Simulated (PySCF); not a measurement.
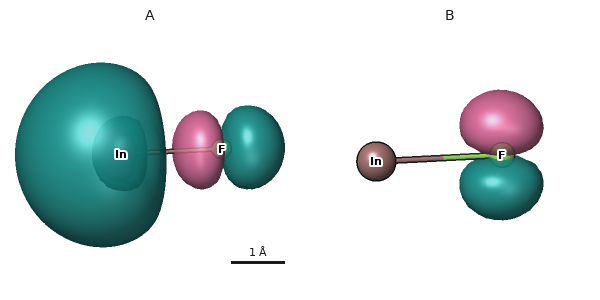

InF. Two frontier orbitals, each drawn at the value that holds 80 % of its norm (teal and pink are the two phases), in no order; of a degenerate pair one member is drawn.

Computed with PBE0/x2c-SVPall, spin-free X2C-1e, Gaussian nucleus, at a bond length of 1.991 Å (PySCF 2.14.0).

Question: Name the orbitals and rank them from lowest to highest energy.

Answer: Orbital B: π, occupied, −9.15 eV; mainly on F (95 %).
Orbital A: σ, occupied, −7.37 eV; mainly on In (70 %).
